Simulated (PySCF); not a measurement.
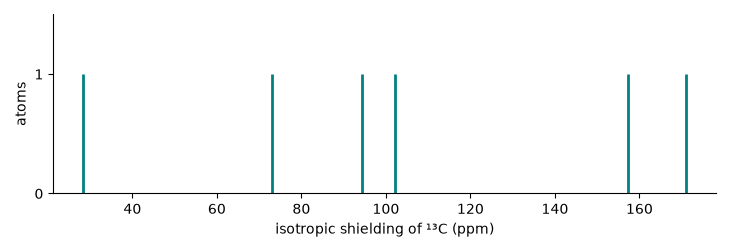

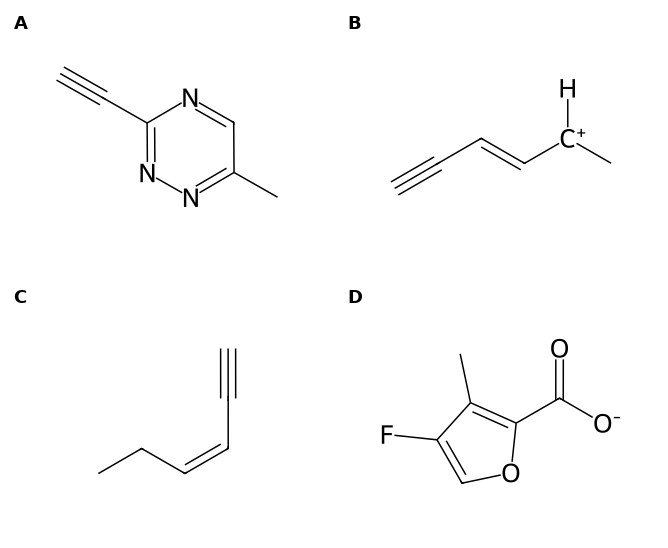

The sticks are computed shieldings of one of the molecules, for one fixed geometry (GFN2-xTB) with near-equal lines merged to their mean. Low shielding means a high chemical shift. Method: GIAO PBE0/pcSseg-1 NMR shielding, non-relativistic, gas phase (PySCF 2.14.0).

Match the spectrum to a structure.

C, `C#C/C=C\CC`. Its 6 C atoms give lines at 28.4, 73.1, 94.4, 102.3, 157.4, 171.0 ppm.

Cost: 4 timed runs behind this (PBE0/pcSseg-1 NMR shielding; inputs of 13 to 14 atoms) needed 21 to 78 s of wall time each, on one thread of Intel Xeon at 2.6 GHz (where recorded). Some hosts were shared with other jobs.
